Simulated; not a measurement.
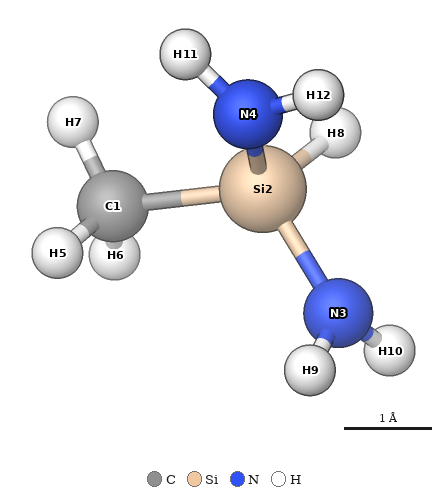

Fig. 1: The structure (ball-and-stick view, seen at a tilt; atoms are numbered from 1 in the order of the input). Bond lengths as drawn: C–H 1.09 Å, C–Si 1.87 Å, H–N 1.01 Å, H–Si 1.50 Å and N–Si 1.71 to 1.72 Å.

**CH$_{8}$N$_{2}$Si: one change and its effect**

System: CH$_{8}$N$_{2}$Si, SMILES C[SiH](N)N.
Method of the first run: RKS wB97M-V/def2-SVP.

The geometry comes from this level: PBE0-D4/def2-TZVP. Text and figures count atoms from 1; the logs count them from 0 in places.

### The input, the first run
```yaml
crystal:
  periodic: [false, false, false]
  atoms:
    - {symbol: C, position_ang: [-0.816424, 1.260394, -0.464592]}
    - {symbol: Si, position_ang: [-0.142330, -0.286049, 0.337493]}
    - {symbol: N, position_ang: [1.339390, -0.148586, 1.187760]}
    - {symbol: N, position_ang: [0.123782, -1.399020, -0.942071]}
    - {symbol: H, position_ang: [-0.114417, 1.661929, -1.200250]}
    - {symbol: H, position_ang: [-0.998455, 2.031891, 0.287778]}
    - {symbol: H, position_ang: [-1.765553, 1.064870, -0.972760]}
    - {symbol: H, position_ang: [-1.106736, -0.713448, 1.397793]}
    - {symbol: H, position_ang: [2.189565, 0.134081, 0.728920]}
    - {symbol: H, position_ang: [1.351637, 0.061050, 2.171232]}
    - {symbol: H, position_ang: [-0.478307, -1.407198, -1.748490]}
    - {symbol: H, position_ang: [0.494848, -2.315015, -0.748913]}
basis:
  gaussian: {orbitals: def2-SVP}
hamiltonian: {xc: {name: wB97M-V}}
output: {orbitals: {seedname: orbitals}}
```

Hardware: 4 CPU threads, shared host.

### Output (the first run)
```
Functional definition: wB97M-V
  parameter omega = 0.3/bohr
  parameter cx = 0.15
  parameter cx01 = 1.007
  parameter cx10 = 0.259
  parameter css00 = 0.443
  parameter css04 = -1.437
  parameter css10 = -4.535
  parameter css20 = -3.390
  parameter css43 = 4.278
  parameter cos00 = 1.000
  parameter cos10 = 1.358
  parameter cos20 = 2.924
  parameter cos21 = -8.812
  parameter cos60 = -1.390
  parameter cos61 = 9.142
  parameter b = 6.0
  parameter c = 0.01
  gx(w, u) = 1 - cx + cx01*u + cx10*w
  gss(w, u) = css00 + css04*u^4 + css10*w + css20*w^2 + css43*w^4*u^3
  gos(w, u) = cos00 + cos10*w + (cos20 + cos21*u)*w^2 + (cos60 + cos61*u)*w^6
  exchange = spin_sum(e_x_unif_sr(omega)*gx(b97_w, b97_u_x)) + cx*exact_x_sr(omega) + exact_x_lr(omega)
  correlation = spin_sum(e_c_pw_mod_same_spin*gss(b97_w, b97_u_same))
      + integral(e_c_pw_mod_opposite_spin*gos(b97_w_opposite, b97_u_opposite)) + vv10(b, c)
1162 factors; their error is unknown
322 factors; integrals over basis functions are off by at most 7.7e-6 eV
mean field evaluation 1: about -12010.8672 eV, gradient 6.1e1 eV
mean field evaluation 2: about -12012.9097 eV, gradient 5.3e1 eV
mean field evaluation 4: about -12018.5429 eV, gradient 1.5e0 eV
mean field evaluation 8: about -12018.5524 eV, gradient 3.4e-2 eV
mean field evaluation 16: about -12018.5498 eV, gradient 2.0e-5 eV
mean field -12018.54980782 eV, -441.6735589717 hartree, gradient 2.0e-5 eV, S^2 0.000000; 0 other end points of the search recorded, 0 dependent functions left out
reference -12018.54985054 eV, -441.6735605416 hartree; 21, 21 occupied and 79, 79 virtual orbitals, 1162 factors
Total energy: -12018.54985054 eV, -441.6735605416 hartree
```

The input of the second run differs as follows (lines with − go, lines with + come):
```diff
-  gaussian: {orbitals: def2-SVP}
+  gaussian: {orbitals: "def2-QZVPP.json"}
```

What does this change do to the results?

The total energy of the second run is 201.1 kcal/mol lower, which measures the change of settings and not a stability. The HOMO goes from −9.10 to −9.42 eV. The LUMO goes from 3.42 to 1.68 eV. The basis functions go from 100 to 481.

### Output (the second run)
```
Functional definition: wB97M-V
  parameter omega = 0.3/bohr
  parameter cx = 0.15
  parameter cx01 = 1.007
  parameter cx10 = 0.259
  parameter css00 = 0.443
  parameter css04 = -1.437
  parameter css10 = -4.535
  parameter css20 = -3.390
  parameter css43 = 4.278
  parameter cos00 = 1.000
  parameter cos10 = 1.358
  parameter cos20 = 2.924
  parameter cos21 = -8.812
  parameter cos60 = -1.390
  parameter cos61 = 9.142
  parameter b = 6.0
  parameter c = 0.01
  gx(w, u) = 1 - cx + cx01*u + cx10*w
  gss(w, u) = css00 + css04*u^4 + css10*w + css20*w^2 + css43*w^4*u^3
  gos(w, u) = cos00 + cos10*w + (cos20 + cos21*u)*w^2 + (cos60 + cos61*u)*w^6
  exchange = spin_sum(e_x_unif_sr(omega)*gx(b97_w, b97_u_x)) + cx*exact_x_sr(omega) + exact_x_lr(omega)
  correlation = spin_sum(e_c_pw_mod_same_spin*gss(b97_w, b97_u_same))
      + integral(e_c_pw_mod_opposite_spin*gos(b97_w_opposite, b97_u_opposite)) + vv10(b, c)
1390 factors; their error is unknown
391 factors; integrals over basis functions are off by at most 8.2e-6 eV
mean field evaluation 1: about -12016.5577 eV, gradient 7.6e1 eV
mean field evaluation 2: about -12018.1956 eV, gradient 6.9e1 eV
mean field evaluation 4: about -12027.2524 eV, gradient 2.3e0 eV
mean field evaluation 8: about -12027.2686 eV, gradient 7.6e-2 eV
mean field evaluation 16: about -12027.2693 eV, gradient 3.7e-5 eV
mean field -12027.26934228 eV, -441.9939959528 hartree, gradient 3.7e-5 eV, S^2 0.000000; 0 other end points of the search recorded, 0 dependent functions left out
reference -12027.26940575 eV, -441.9939982853 hartree; 21, 21 occupied and 460, 460 virtual orbitals, 1390 factors
Total energy: -12027.26940575 eV, -441.9939982853 hartree
```

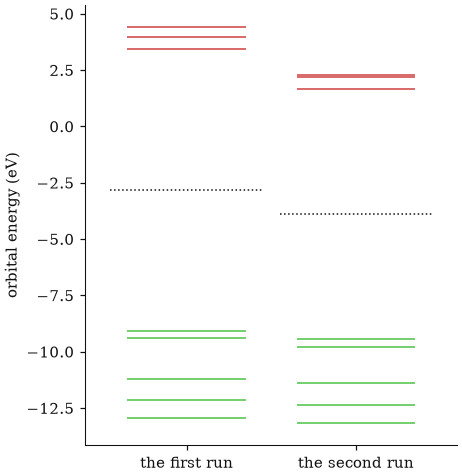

Fig. 2: The five highest filled and three lowest empty orbital energies of the two runs; the dotted lines part filled from empty levels. The HOMO–LUMO gap is 12.51 eV in the first run and 11.10 eV in the second run.

### The two runs side by side

| quantity | the first run | the second run |
| --- | --- | --- |
| outcome | converged | converged |
| total energy (hartree) | −441.673561 | −441.993998 |
| HOMO (eV) | −9.10 | −9.42 |
| LUMO (eV) | 3.42 | 1.68 |
| basis functions | 100 | 481 |
| wall time (shared host) | 1.4 s | 6 s |
